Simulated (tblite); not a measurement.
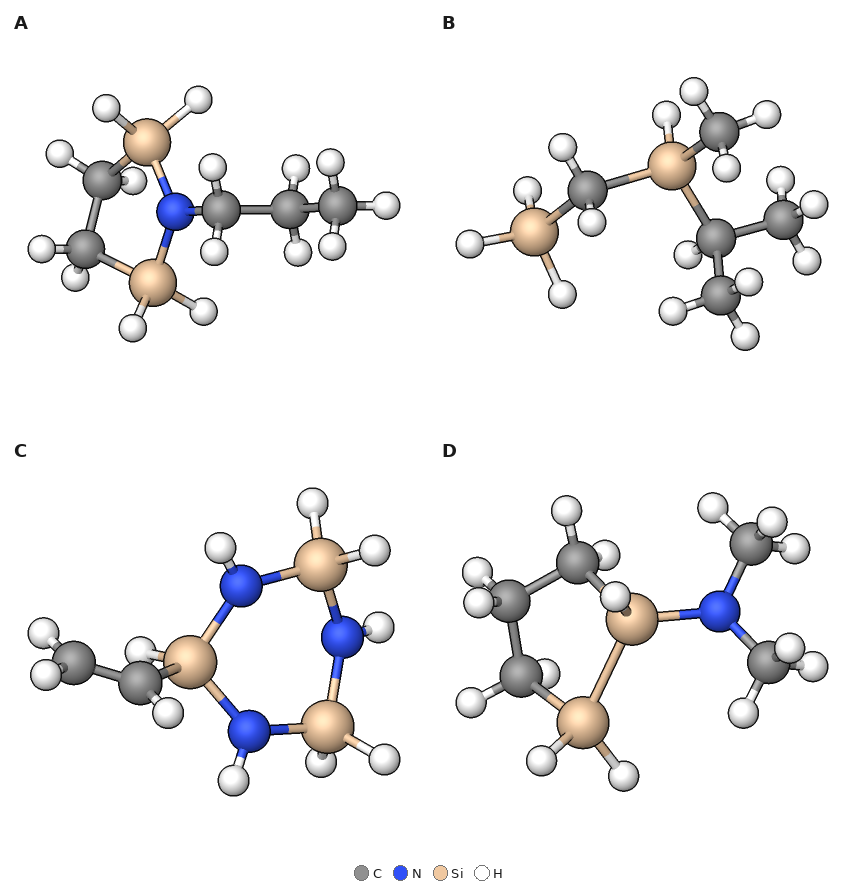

(Drawn from a calculation with tblite.)

**Which panel belongs to which SMILES?**
(1) CCCN1[SiH2]CC[SiH2]1
(2) CN(C)[Si@H]1CCC[SiH2]1
(3) C=C[SiH]1N[SiH2]N[SiH2]N1
(4) CC(C)[Si@H](C)C[SiH3]

A is (1), B is (4), C is (3), D is (2).

Timing: 4 timed runs behind this (inputs of 19 to 23 atoms) took 0.81 to 1.2 s of wall time each, on one thread of Arm Neoverse V1 or Arm Neoverse V2. The hosts were shared with other jobs, which can slow a run.
